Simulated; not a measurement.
# Dielectric response of CaO (110) films, part 4 of 5

Wanted: ε of rocksalt CaO (110) by finite fields on slabs, and the band edges against the vacuum where run.

Plane-wave DFT, PBEsol, built-in PAW.

So far, gap on the k-mesh (eV): step 2 (relaxation, 10 atoms, units 5) 2.15; step 11 (single point on the relaxed film, 16 atoms, units 8) 2.41; step 12 (single point, 16 atoms, units 8, field 0.05 V/Å) 2.23; step 13 (single point, 16 atoms, units 8, field -0.05 V/Å) 2.23; step 15 (relaxation, 24 atoms, units 12) 2.42.

## 17. Single point on the relaxed film, 24 atoms, units 12

The next thickness, treated alike, so that differences show the interior and the faces cancel.

Input file input.yaml:

```yaml
crystal:
  lattice:
    - [3.40118362, 0.0, 0.0]
    - [0.0, 4.81, 0.0]
    - [0.0, 0.0, 36.7065098963]
  atoms:
    - { symbol: Ca, position: [0.5, 0.5, 0.2517238068] }
    - { symbol: O, position: [0.5, 0.0, 0.25268685] }
    - { symbol: Ca, position: [0.0, 0.0, 0.2924811018] }
    - { symbol: O, position: [0.0, 0.5, 0.2918767963] }
    - { symbol: Ca, position: [0.5, 0.5, 0.3407463942] }
    - { symbol: O, position: [0.5, 0.0, 0.3412776608] }
    - { symbol: Ca, position: [0.0, 0.0, 0.3854842453] }
    - { symbol: O, position: [0.0, 0.5, 0.385117718] }
    - { symbol: Ca, position: [0.5, 0.5, 0.4315834471] }
    - { symbol: O, position: [0.5, 0.0, 0.4318456861] }
    - { symbol: Ca, position: [0.0, 0.0, 0.477099049] }
    - { symbol: O, position: [0.0, 0.5, 0.4768905425] }
    - { symbol: Ca, position: [0.5, 0.5, 0.5229009513] }
    - { symbol: O, position: [0.5, 0.0, 0.5231094581] }
    - { symbol: Ca, position: [0.0, 0.0, 0.5684165532] }
    - { symbol: O, position: [0.0, 0.5, 0.5681543138] }
    - { symbol: Ca, position: [0.5, 0.5, 0.6145157542] }
    - { symbol: O, position: [0.5, 0.0, 0.6148822821] }
    - { symbol: Ca, position: [0.0, 0.0, 0.6592536053] }
    - { symbol: O, position: [0.0, 0.5, 0.6587223389] }
    - { symbol: Ca, position: [0.5, 0.5, 0.7075188986] }
    - { symbol: O, position: [0.5, 0.0, 0.7081232036] }
    - { symbol: Ca, position: [0.0, 0.0, 0.7482761932] }
    - { symbol: O, position: [0.0, 0.5, 0.7473131499] }
kpoints:
  mp_grid: { grid: [8, 6, 1] }
hamiltonian:
  xc: pbesol
scf:
  occupations: { method: fixed }
  convergence: { dr2_threshold: 1.0e-09 }
efield:
  axis: 3
  dipole_correction: true
  ramp_position: 0.97
  ramp_width: 0.06
output:
  eigenvalues: true
  dos: { projected: true, e_range: [-7, 7] }
  write_potential: true
  write_density: true
  volumetric_format: npy
checkpoint:
  write: end12.run
  compress: false
  write_wavefunctions: false
```

Launch:

```bash
$ dft run input.yaml --threads 4 --pin off --max-ram 12288MiB --backend cpu --events-out ev --progress --plain --runs-dir out
```

Numbers of over 12 decimals in the logs are rounded to 6 here.

Log:

```text
[...]
Crystal: 24 atoms, lattice volume = 600.507 Å³
Basis set: ecut = 420 eV, 11693 PW (Γ)
Bands: 120, of which v1, the nominal top of the filled ones, is band 96 counted from 1 (95 counted from 0)
Symmetry: 4 space group operations
k-points: 20 of 48
[...]
k-point 0: bands = [... 92 lower, 2.4375, 2.4383, 2.8132, 2.8157, 5.2376, 5.2416, 6.0110, 6.3779, ... 20 higher]
  k-point 1: bands = [... 92 lower, 2.3410, 2.3590, 2.7767, 2.7787, 5.3916, 5.3945, 6.1240, 6.4766, ... 20 higher]
  k-point 2: bands = [... 92 lower, 2.3027, 2.3100, 2.7072, 2.7082, 5.7430, 5.7449, 6.4416, 6.7035, ... 20 higher]
  k-point 19: bands = [... 92 lower, 1.9772, 1.9772, 2.4080, 2.4080, 7.0126, 7.0126, 8.3752, 8.3752, ... 20 higher]
[key lines of the parts left out:]
SCF converged after 11 iterations
Free energy (F): -28293.984955 eV
Fermi energy:    2.815742 eV
Dipole field:    D = -0.000000 V/Å  (p = -0.000000 e·Å, saw-weighted, corrected)
Work function:   Φ+ = 3.7205 eV   Φ− = 3.7205 eV
```

Wall time 81 s (4 threads of Arm Neoverse V1, shared host); peak memory 2.4 GiB; 5.3 min of CPU time.

Running mean over 1.701 Å of the planar mean; the ramp of the sawtooth is left out. Electron's electrostatic potential energy less the highest filled level against z:

```csv
z (Å),electron's electrostatic potential energy less the highest filled level (eV)
4,3.72
6,3.71
8,2.06
10,-5.63
12,-3.91
14,-4.38
16,-4.33
18,-4.35
20,-4.49
22,-4.28
24,-4.39
26,-4.53
28,-2.27
30,3.66
32,3.72
```

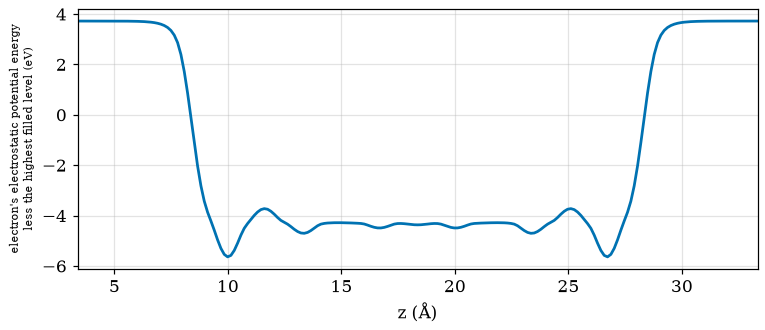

Electron's electrostatic potential energy less the highest filled level, plotted against z.

The gap is 2.42 eV, with the valence edge 3.72 eV and the conduction edge 1.30 eV under the upper vacuum level.

## 18. Single point, 24 atoms, units 12, field 0.05 V/Å

Changes to input.yaml since step 17:

```diff
@@ -36,3 +36,3 @@
   occupations: { method: fixed }
-  convergence: { dr2_threshold: 1.0e-09 }
+  convergence: { dr2_threshold: 1.0e-10 }
 efield:
@@ -42,5 +42,4 @@
   ramp_width: 0.06
+  amplitude: 0.05
 output:
-  eigenvalues: true
-  dos: { projected: true, e_range: [-7, 7] }
   write_potential: true
@@ -48,5 +47 @@
   volumetric_format: npy
-checkpoint:
-  write: end12.run
-  compress: false
-  write_wavefunctions: false
```

Log:

```text
[...]
Crystal: 24 atoms, lattice volume = 600.507 Å³
Basis set: ecut = 420 eV, 11693 PW (Γ)
Bands: 120, of which v1, the nominal top of the filled ones, is band 96 counted from 1 (95 counted from 0)
Symmetry: 4 space group operations
k-points: 20 of 48
[...]
k-point 0: bands = [... 92 lower, 2.4556, 2.5485, 2.7032, 2.9258, 5.0675, 5.4079, 6.0025, 6.3565, ... 20 higher]
  k-point 1: bands = [... 92 lower, 2.2620, 2.4459, 2.6663, 2.8891, 5.2206, 5.5620, 6.1146, 6.4708, ... 20 higher]
  k-point 2: bands = [... 92 lower, 2.2128, 2.4039, 2.5960, 2.8193, 5.5762, 5.9091, 6.4264, 6.7077, ... 20 higher]
  k-point 19: bands = [... 92 lower, 1.8640, 2.0903, 2.2890, 2.5265, 6.8792, 7.1455, 8.2720, 8.3237, ... 20 higher]
[key lines of the parts left out:]
SCF converged after 15 iterations
Free energy (F): -28293.986760 eV
Fermi energy:    2.925826 eV
Dipole field:    D = 0.021758 V/Å  (p = 0.072206 e·Å, saw-weighted, corrected)
```

The job ended after 96 s (4 threads; peak memory 2.4 GiB; 6.3 min of CPU time).

The dipole is 0.0722 e·Å, and the gap on the mesh 2.142 eV.

## 19. Atoms held, 24 atoms, units 12, field -0.05 V/Å

Changes to input.yaml since step 18:

```diff
@@ -42,3 +42,3 @@
   ramp_width: 0.06
-  amplitude: 0.05
+  amplitude: -0.05
 output:
```

Log:

```text
[...]
Crystal: 24 atoms, lattice volume = 600.507 Å³
Basis set: ecut = 420 eV, 11693 PW (Γ)
Bands: 120, of which v1, the nominal top of the filled ones, is band 96 counted from 1 (95 counted from 0)
Symmetry: 4 space group operations
k-points: 20 of 48
[...]
k-point 0: bands = [... 92 lower, 2.4556, 2.5485, 2.7032, 2.9258, 5.0675, 5.4079, 6.0025, 6.3565, ... 20 higher]
  k-point 1: bands = [... 92 lower, 2.2620, 2.4459, 2.6663, 2.8891, 5.2206, 5.5620, 6.1146, 6.4708, ... 20 higher]
  k-point 2: bands = [... 92 lower, 2.2128, 2.4039, 2.5960, 2.8193, 5.5762, 5.9091, 6.4264, 6.7077, ... 20 higher]
  k-point 19: bands = [... 92 lower, 1.8640, 2.0903, 2.2890, 2.5265, 6.8792, 7.1455, 8.2720, 8.3237, ... 20 higher]
[key lines of the parts left out:]
SCF converged after 15 iterations
Free energy (F): -28293.986760 eV
Fermi energy:    2.925826 eV
Dipole field:    D = -0.021758 V/Å  (p = -0.072206 e·Å, saw-weighted, corrected)
```

Elapsed: 94 s, on 4 threads; peak memory 2.4 GiB.

The dipole is -0.0722 e·Å, and the gap on the mesh 2.142 eV.

## 20. Response with the atoms held, 24 atoms, units 12

This step: plane-wave DFT, PBEsol, built-in PAW; response to a field along the normal, atoms held.

Local field over the applied field, running mean. From the potentials at -0.05 and 0.05 V/Å; running mean over 1.701 Å, taken twice. Local field over applied field against z:

```csv
z (Å),local field over applied field
5.0,0.993
7.5,0.724
10.0,0.185
12.5,0.265
15.0,0.266
17.5,0.260
20.0,0.257
22.5,0.256
25.0,0.281
27.5,0.234
30.0,0.895
```

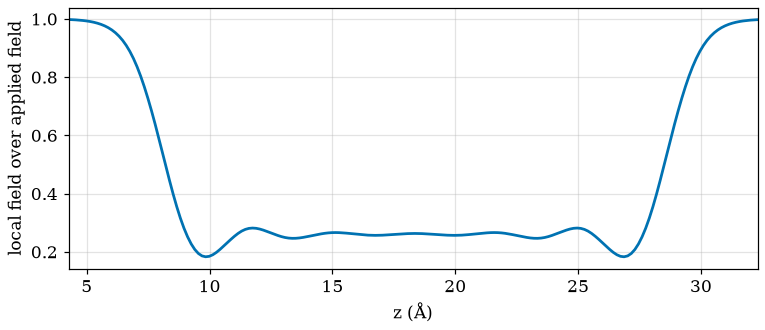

Local field over applied field, plotted against z.

The induced dipole is that of a conductor 15.97 Å thick.

## 21. Field on, atoms free, 24 atoms, units 12, field 0.05 V/Å

This step: plane-wave DFT, PBEsol, built-in PAW.

The same pair of relaxations in the field for this thickness.

Changes to input.yaml since step 19:

```diff
@@ -42,3 +42,6 @@
   ramp_width: 0.06
-  amplitude: -0.05
+  amplitude: 0.05
+relax:
+  f_tol: 0.0006
+  max_steps: 70
 output:
```

Log:

```text
[...]
Crystal: 24 atoms, lattice volume = 600.507 Å³
Basis set: ecut = 420 eV, 11693 PW (Γ), exchange–correlation on 48×72×500 points (8 copies of the dense FFT grid, shifted against one another)
Bands: 120, of which v1, the nominal top of the filled ones, is band 96 counted from 1 (95 counted from 0)
Symmetry: 4 space group operations
k-points: 20 of 48
[...]
- { symbol: O, position: [0.0, 0.5, 0.568119] }
    - { symbol: Ca, position: [0.5, 0.5, 0.614545] }
    - { symbol: O, position: [0.5, 0.0, 0.614862] }
    - { symbol: Ca, position: [0.0, 0.0, 0.659302] }
    - { symbol: O, position: [0.0, 0.5, 0.658680] }
    - { symbol: Ca, position: [0.5, 0.5, 0.707537] }
    - { symbol: O, position: [0.5, 0.0, 0.708125] }
    - { symbol: Ca, position: [0.0, 0.0, 0.748335] }
    - { symbol: O, position: [0.0, 0.5, 0.747260] }
[key lines of the parts left out:]
SCF converged after 7 iterations
Free energy (F): -28293.987273 eV
Fermi energy:    2.840860 eV
Dipole field:    D = 0.027209 V/Å  (p = 0.090295 e·Å, saw-weighted, corrected)
```

Elapsed: 3.4 min, on 4 threads; peak memory 2 GiB.

No atom moved by 0.005 Å in the relaxation.

The relaxation took 4 steps and lowered the energy by 4.5e-4 eV; the largest force on the free atoms ends at 5.1e-4 eV/Å.

The dipole is 0.0903 e·Å, and the gap on the mesh 2.325 eV.

## 22. Field on, atoms free, 24 atoms, units 12, field -0.05 V/Å

The opposite sign, again from the field-free geometry; the difference of the two cancels what relaxes without a field.

Changes to input.yaml since step 21:

```diff
@@ -42,3 +42,3 @@
   ramp_width: 0.06
-  amplitude: 0.05
+  amplitude: -0.05
 relax:
```

Log:

```text
[...]
Crystal: 24 atoms, lattice volume = 600.507 Å³
Basis set: ecut = 420 eV, 11693 PW (Γ), exchange–correlation on 48×72×500 points (8 copies of the dense FFT grid, shifted against one another)
Bands: 120, of which v1, the nominal top of the filled ones, is band 96 counted from 1 (95 counted from 0)
Symmetry: 4 space group operations
k-points: 20 of 48
[...]
- { symbol: O, position: [0.0, 0.5, 0.568195] }
    - { symbol: Ca, position: [0.5, 0.5, 0.614494] }
    - { symbol: O, position: [0.5, 0.0, 0.614910] }
    - { symbol: Ca, position: [0.0, 0.0, 0.659213] }
    - { symbol: O, position: [0.0, 0.5, 0.658776] }
    - { symbol: Ca, position: [0.5, 0.5, 0.707511] }
    - { symbol: O, position: [0.5, 0.0, 0.708134] }
    - { symbol: Ca, position: [0.0, 0.0, 0.748229] }
    - { symbol: O, position: [0.0, 0.5, 0.747379] }
[key lines of the parts left out:]
SCF converged after 7 iterations
Free energy (F): -28293.987273 eV
Fermi energy:    2.840861 eV
Dipole field:    D = -0.027209 V/Å  (p = -0.090295 e·Å, saw-weighted, corrected)
```

Elapsed: 3.4 min, on 4 threads; peak memory 2 GiB; 14 min of CPU time.

Hardly anything moved in the relaxation; the energy changed by under 0.2 meV an atom.

The relaxation took 4 steps and lowered the energy by 4.5e-4 eV; the largest force on the free atoms ends at 5.1e-4 eV/Å.

The dipole is -0.0903 e·Å, and the gap on the mesh 2.325 eV.

## 23. Response with the atoms relaxed, 24 atoms, units 12

This step: plane-wave DFT, PBEsol, built-in PAW; response to a field along the normal, atoms relaxed.

This step gave:

- equivalent conductor thickness p/(ε₀AE): 19.97 Å
- inner field over outer field: 0.07514
- local ε in the middle: 13.31

The local field over applied field oscillates, so the rows of the table below give means over windows of 3.23 Å about each position, cut where the curve ends. Its maxima inside the range that stand out by 2 % of the span (Å: value): 11.3: 0.175, 14.5: 0.104, 18.4: 0.0797, 22.2: 0.104, 25.4: 0.175. Its minima: 9.5: -0.0697, 12.9: 9.2e-4, 16.3: 0.0400, 20.4: 0.0400, 23.8: 9.2e-4, 27.2: -0.0697.

Local field over the applied field, running mean. From the potentials at -0.05 and 0.05 V/Å; running mean over 1.701 Å, taken twice. Local field over applied field against z; means over each step:

```csv
z (Å),local field over applied field
5.87,0.940
9.10,0.160
12.33,0.0784
15.56,0.0681
18.79,0.0657
22.02,0.0671
25.25,0.0810
28.48,0.372
31.71,0.977
```

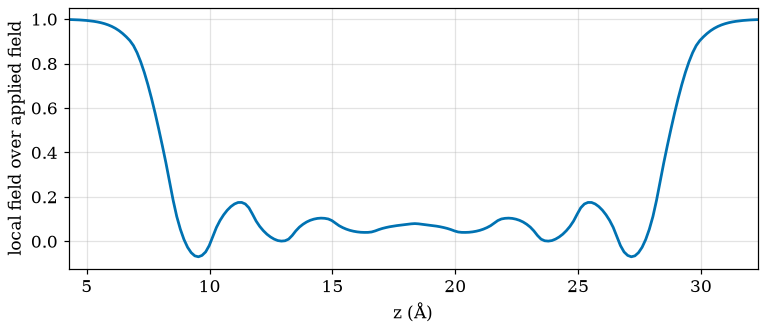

Local field over applied field, plotted against z.

The induced dipole is that of a conductor 19.97 Å thick.

## 24. Electronic ε from the series

This step: plane-wave DFT, PBEsol, built-in PAW; permittivity from the thickness series, atoms held.

Each added layer adds t(1 − 1/ε) to the dipole term, so the slope against thickness gives ε without a choice of where the film ends.

Numbers from this step:

```
slope                : 0.7344
intercept of the fit : 2.575 Å
ε of the interior    : 3.765
```

The equivalent conductor thickness by distance between the outer atoms:

```csv
distance between the outer atoms (Å),equivalent conductor thickness (Å)
6.49,7.36
11.52,11.0
18.23,16.0
```

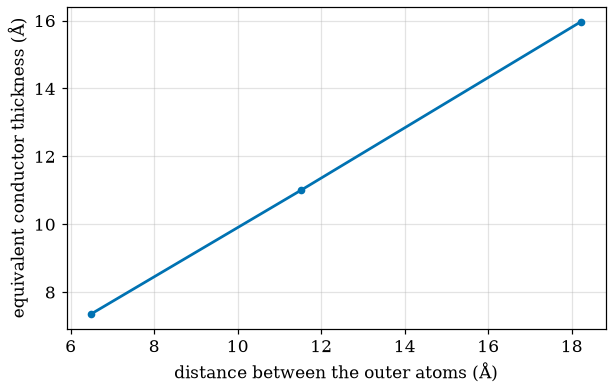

Equivalent conductor thickness, plotted against distance between the outer atoms.

By hand, from the thinnest and the thickest film: slope = (15.973 − 7.355) / (18.227 − 6.487) = 0.734, so ε = 1/(1 − 0.734) = 3.76.

## 25. Static ε from the series

This step: plane-wave DFT, PBEsol, built-in PAW; permittivity from the thickness series, atoms relaxed.

The same fit for the relaxed films. The nearer its slope lies to 1, the more ε hangs on small errors.

Numbers from this step:

```
slope                : 0.9197
intercept of the fit : 3.212 Å
ε of the interior    : 12.45
```

Equivalent conductor thickness against distance between the outer atoms:

```csv
distance between the outer atoms (Å),equivalent conductor thickness (Å)
6.49,9.18
18.23,20.0
```

By hand, from the thinnest and the thickest film: slope = (19.975 − 9.178) / (18.227 − 6.487) = 0.920, so ε = 1/(1 − 0.920) = 12.4. One nm of such a film has the capacitance of 3.9/12.4 = 0.31 nm of SiO₂ (its equivalent oxide thickness).

(Continued in part 5 of 5.)

[Logs are printed without paths, hosts, clocks, repeated set-up lines and the standing remarks that a program may print on its own settings, such as how far it seeks lower states.]

[Hosts, paths, dates, database ids (printed as entryN), source tags and the programs' standing remarks are cut or masked in the printed files.]

[Maps of the electrostatic potential energy from the program leave out the sawtooth potential of an applied field or a dipole correction, so their vacuum need not be flat; planar profiles and work functions include it.]
